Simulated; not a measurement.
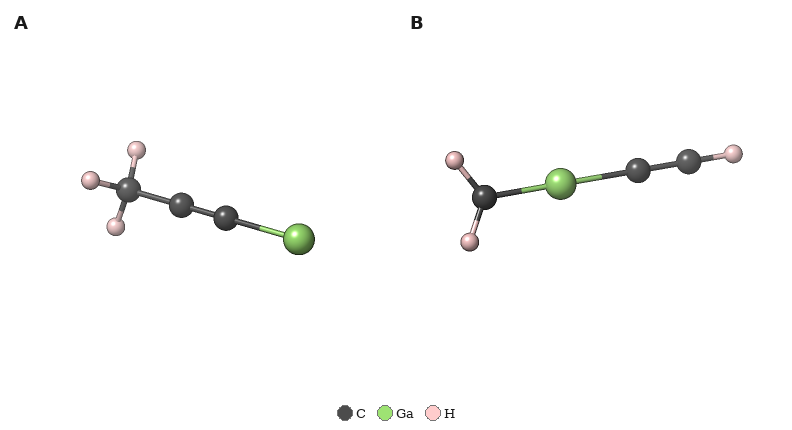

2 stationary structures of one formula. Geometries: PBE0-D4/def2-TZVP. Electronic energies: PBE-D4/def2-TZVPP, without zero-point energy. No frequency run is at hand to confirm each as a minimum. Each is one conformer, not always the lowest.

Question: Which structure is the most stable?

Answer: A is lowest; B lies 196.6 kJ/mol above it.

Give E(B) − E(A) in kJ/mol at these levels too: PBE0-D4/def2-TZVP; r2SCAN-D4/def2-TZVPP; B3LYP-D4/def2-TZVPP; PBE0-D4/def2-TZVPP; PBE-D4/def2-TZVPP; ωB97M-V/def2-TZVPP; RHF-CCSD(T) (frozen core)/def2-TZVPP.

```
                               level  E(B) − E(A) (kJ/mol)
                   PBE0-D4/def2-TZVP                +207.3
                r2SCAN-D4/def2-TZVPP                +190.3
                 B3LYP-D4/def2-TZVPP                +212.7
                  PBE0-D4/def2-TZVPP                +206.6
                   PBE-D4/def2-TZVPP                +196.6
                  ωB97M-V/def2-TZVPP                +208.0
RHF-CCSD(T) (frozen core)/def2-TZVPP                +186.5
```

Time and hardware: 14 timed runs behind this (inputs of 7 atoms) took 3 to 71 s of wall time each (median 5.5 s), on 2 threads of Intel Xeon Platinum 8259CL. The hosts were shared with other jobs. The program was a development build.
